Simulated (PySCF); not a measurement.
**NMR shielding calculation of C₆H₄F₂O₂**

The run: NMR shielding calculation of C₆H₄F₂O₂, SMILES O=c1ccocc1C(F)F. Method and program: GIAO PBE0/pcSseg-1 NMR shielding, non-relativistic, gas phase (PySCF 2.14.0).

The geometry comes from this level: GFN2-xTB. Figures and captions count atoms from 1; the log counts them from 0 in places.

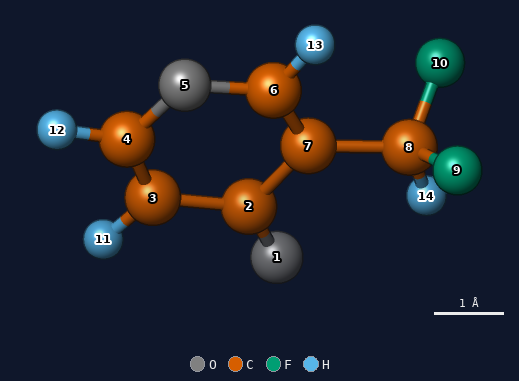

Fig. 1: The structure (ball-and-stick view, seen at a tilt; atoms are numbered from 1 in the order of the input).

**Input file**
```
{"job": {"kind": "nmr", "xc": "PBE0", "basis": "pcSseg-1"}, "charge": 0, "multiplicity": 1}
O      0.364466    -2.182130    -0.593712
C     -0.177934    -1.135432    -0.299717
C     -1.625460    -0.944531    -0.216038
C     -2.151115     0.246514     0.105169
O     -1.424829     1.343043     0.377759
C     -0.098002     1.236454     0.327458
C      0.556447     0.101343     0.014575
C      2.057420     0.066043    -0.023521
F      2.584641     0.409006     1.180526
F      2.544790     0.976016    -0.906808
H     -2.257597    -1.791855    -0.423972
H     -3.212257     0.441367     0.174496
H      0.408092     2.163607     0.563781
H      2.430660    -0.929919    -0.302162
```

The first line tells a small driver script what to run in PySCF; the rest is the geometry in Å.

Hardware: 1 CPU thread, shared host.

Command:
```bash
OMP_NUM_THREADS=1 python <driver script> task.json out
```

**Output**
```
coarse grid: 13344 points
cycle   1  E = -580.1655673320  dE =  2.063e+00  |g| = 1.077e+00  |ddm| = 3.684e+00
cycle   2  E = -579.4353306522  dE =  7.302e-01  |g| = 2.139e+00  |ddm| = 4.271e+00
cycle   3  E = -580.3553635401  dE = -9.200e-01  |g| = 3.871e-01  |ddm| = 3.657e+00
cycle   4  E = -580.3829760265  dE = -2.761e-02  |g| = 1.333e-01  |ddm| = 4.690e-01
cycle   5  E = -580.3855600918  dE = -2.584e-03  |g| = 5.514e-02  |ddm| = 1.308e-01
cycle   6  E = -580.3861835270  dE = -6.234e-04  |g| = 1.615e-02  |ddm| = 5.548e-02
cycle   7  E = -580.3862446838  dE = -6.116e-05  |g| = 4.761e-03  |ddm| = 1.702e-02
cycle   8  E = -580.3862487437  dE = -4.060e-06  |g| = 1.342e-03  |ddm| = 4.263e-03
final grid: 134360 points
cycle   9  E = -580.4791087724  dE = -2.307e-05  |g| = 1.493e-02  |ddm| = 3.416e-02
cycle  10  E = -580.4790021177  dE =  1.067e-04  |g| = 2.826e-02  |ddm| = 4.050e-02
cycle  11  E = -580.4791486926  dE = -1.466e-04  |g| = 2.862e-03  |ddm| = 2.985e-02
cycle  12  E = -580.4791501053  dE = -1.413e-06  |g| = 5.123e-04  |ddm| = 2.662e-03
cycle  13  E = -580.4791501376  dE = -3.232e-08  |g| = 2.700e-04  |ddm| = 6.089e-04
cycle  14  E = -580.4791501540  dE = -1.634e-08  |g| = 8.942e-05  |ddm| = 3.151e-04
cycle  15  E = -580.4791501560  dE = -2.038e-09  |g| = 1.324e-05  |ddm| = 9.488e-05
cycle  16  E = -580.4791501560  dE = -3.183e-11  |g| = 5.575e-06  |ddm| = 1.526e-05
```

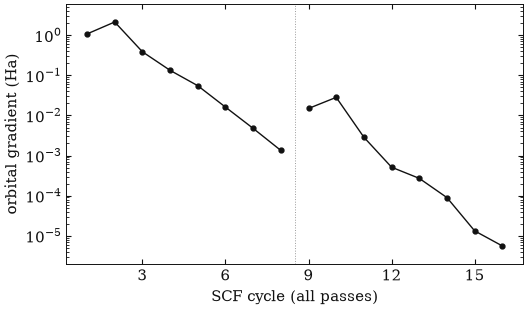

Fig. 2: Convergence of the self-consistent field: orbital gradient against the SCF cycle. The dotted line marks the change from a coarse to the final integration grid. The first 8 cycles use a coarse grid, the final grid takes over at cycle 9, and the field converges after 16 cycles in all.

```
converged SCF energy = -580.4791501560

GIAO shielding tensors (ppm)
atom      isotropic    diamagn.    paramagn.     s11        s22        s33       span
  0 O     -177.588     400.135    -577.723   -663.078   -262.167    392.481   1055.559
  1 C       12.128     241.688    -229.559    -78.377     -4.312    119.073    197.450
  2 C       59.158     260.492    -201.334    -34.783     65.798    146.458    181.241
  3 C       26.301     250.721    -224.420    -77.988     48.800    108.090    186.078
  4 O      105.799     394.474    -288.675    -41.756     -6.093    365.246    407.003
  5 C       24.137     250.251    -226.114    -79.170     38.876    112.704    191.874
  6 C       51.906     270.859    -218.953    -29.567     37.455    147.831    177.398
  7 C       71.666     235.601    -163.935     53.324     67.249     94.426     41.103
  8 F      302.508     472.460    -169.952    196.915    336.651    373.959    177.044
  9 F      302.851     472.481    -169.630    196.817    337.251    374.485    177.668
 10 H       25.086      30.415      -5.330     23.871     24.048     27.338      3.466
 11 H       23.841      28.105      -4.264     20.497     24.582     26.444      5.947
 12 H       23.374      29.709      -6.335     19.983     21.823     28.317      8.334
 13 H       24.289      28.079      -3.790     21.625     22.839     28.402      6.778
```

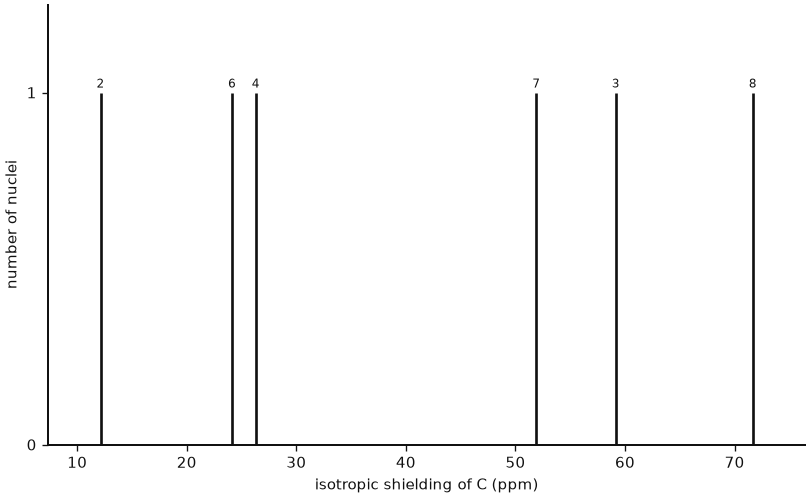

Fig. 3: Isotropic shieldings of the carbon nuclei in this fixed geometry, labelled by atom number; shielding grows to the right, so chemical shift grows to the left. The least shielded is C2 (12.1 ppm), the most shielded C8 (71.7 ppm).

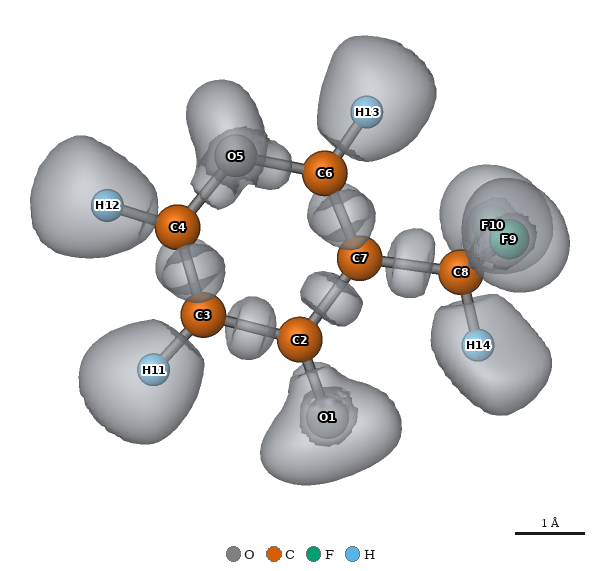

Fig. 4: Isosurface of the ELF at 0.75 (grey), seen face on. Only the valence region is drawn (cores and ρ < 0.01 e/Å³ removed). Values along the shortest contacts: C–O (1.21 Å): the ELF peaks at about 0.85 between the atoms (a multiple bond by its length, whose ELF region spreads away from the axis). C–C (1.34 Å): the ELF peaks at about 0.95 between the atoms (a double or triple bond).

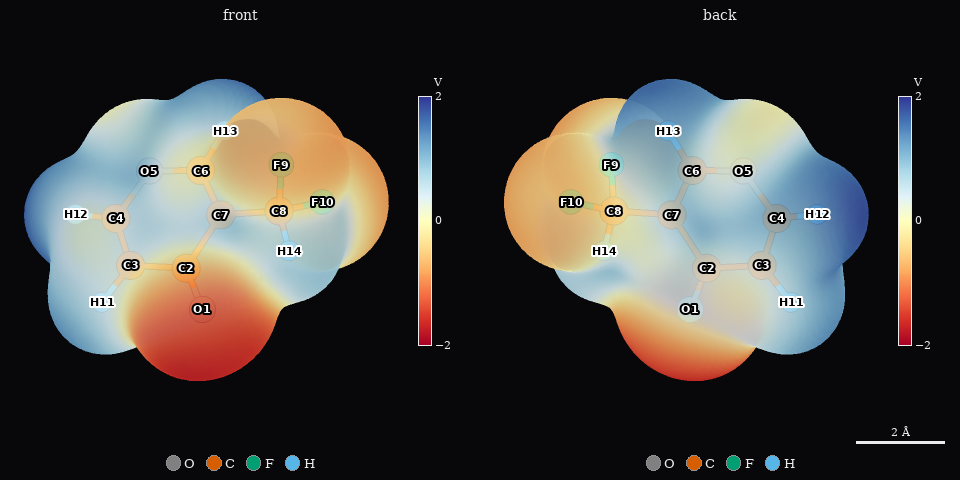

Fig. 5: The molecular electrostatic potential painted on the density surface at 0.002 e/bohr³, seen at a tilt and from behind; red is negative and blue positive. A positive charge is drawn to the negative regions and a negative charge to the positive ones. Its dipole moment is 4.16 D.

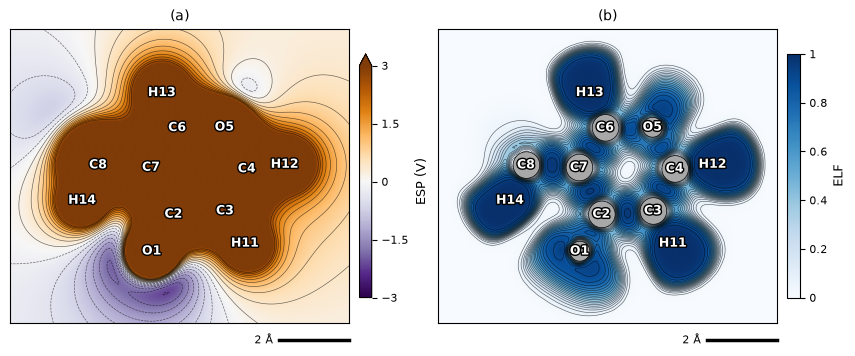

Fig. 6: (a) electrostatic potential; (b) electron localisation function on the plane of atoms C3, C2 and C7. Grey discs, where drawn, cover atomic cores. Atoms in the plane: O, C and H. C–O (1.21 Å): the ELF peaks at about 0.85 between the atoms (a multiple bond by its length, whose ELF region spreads away from the axis). C–C (1.34 Å): the ELF peaks at about 0.95 between the atoms (a multiple bond by its length, whose ELF region spreads away from the axis). C–O (1.33 Å): the ELF peaks at about 0.90 between the atoms (a shared but strongly polarised pair).

**Results in brief**

| quantity | value |
| --- | --- |
| outcome | converged |
| total energy | −580.479150 hartree |
| HOMO | −7.67 eV |
| LUMO | −1.60 eV |
| dipole moment | 4.16 D |
| isotropic shielding, O | −177.6 to 105.8 ppm |
| isotropic shielding, C | 12.1 to 71.7 ppm |
| isotropic shielding, F | 302.5 to 302.9 ppm |
| isotropic shielding, H | 23.4 to 25.1 ppm |
| wall time | 34 s |
| peak memory | 0.83 GiB |

Hardware: one thread of Arm Neoverse V1. The machine was shared with other jobs.
